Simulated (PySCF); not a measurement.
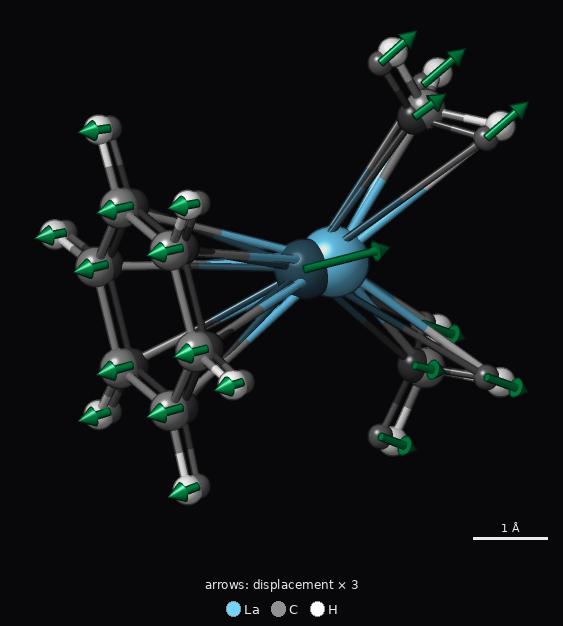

This is a relaxation of C$_{8}$H$_{12}$La (charge +1). The starting structure is drawn faded, the final one solid; green arrows show the displacements, 3 times their true length. The two geometries are superimposed by the best rigid fit.

A ball-and-stick model, seen at a tilt.

The calculation used PySCF 2.14.0, RKS BP86, La lcecp-1-SVP with ECP46, C def2-SVP, H def2-SVP; non-relativistic Hamiltonian with scalar-relativistic core potentials; density fitting. (symmetry kept (C2v))

**What did the optimiser do to the structure, and how much energy did it gain?**

The energy falls by 138.6 kJ/mol in 15 geometry steps. Largest force component: 6 eV/Å at the start, 0.01 eV/Å at the end. The atom that moves furthest after the best rigid fit is the La atom (0.45 Å). By element the largest moves are La 0.45 Å, H 0.26 Å, C 0.19 Å. Near-neighbour distances that change, for instance: C–La 2.680 → 3.237 Å, C–La 2.546 → 2.434 Å, H–La 3.085 → 3.005 Å, C–H 1.090 → 1.119 Å. Bond angles that change, for instance: La–C–H 109.5° → 117.7°, La–C–H 124.4° → 117.3°, H–C–H 109.5° → 105.3°.

The PySCF run behind this (21 atoms in its input) took 2.9 min of wall time on 4 threads of Arm Neoverse V2. The host was shared with other jobs, which can slow a run.
